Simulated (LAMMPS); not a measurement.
# Quenching a melt: B₂O₃ glass

130 atoms are held at 3000 K as a melt and then, over the shaded 135 ps, cooled to 300 K at 20 K/ps at fixed volume, with Guillot and Sator's pair potential (2007) with the boron terms of Wang and co-workers (2018) in LAMMPS; after 10 ps more at zero pressure the cell has 2.01 g/cm³. Dots are single snapshots, and so few atoms make the temperature jump about.

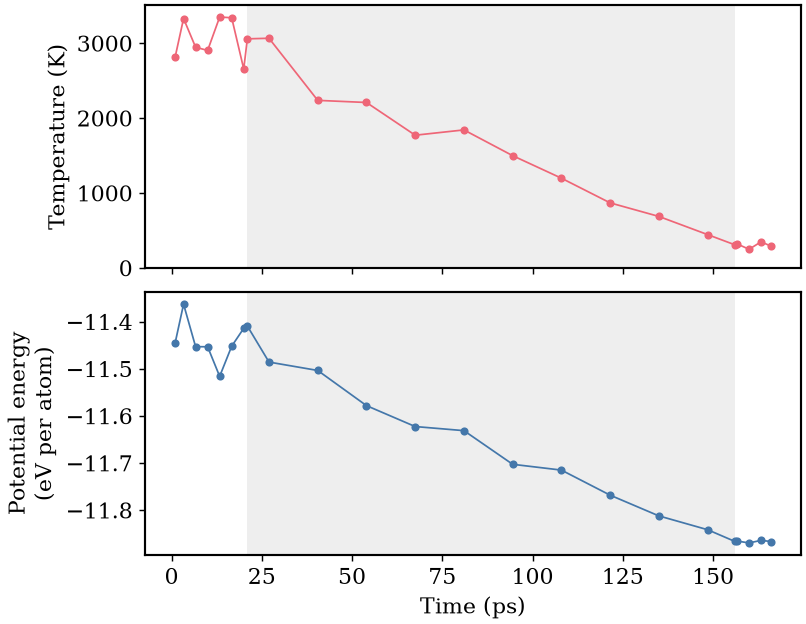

From the melt to the end the potential energy falls by 0.42 eV per atom. Atoms that swing about fixed places lose 3/2 k_B of it for each kelvin, 0.36 eV from the mean 3044 K of the melt to 298 K; the other 0.06 eV goes with the change of structure, and with the wider swings of a melt. 20 K/ps is 2 × 10¹³ K/s, far faster than bulk samples can be quenched.

Unless a measurement is named, the values are calculated.

Cost of the run (LAMMPS, preparing the cell, B2O3, 130 atoms): 71 s of wall time on 1 thread of AMD EPYC 9R45 (Zen 5), shared host.
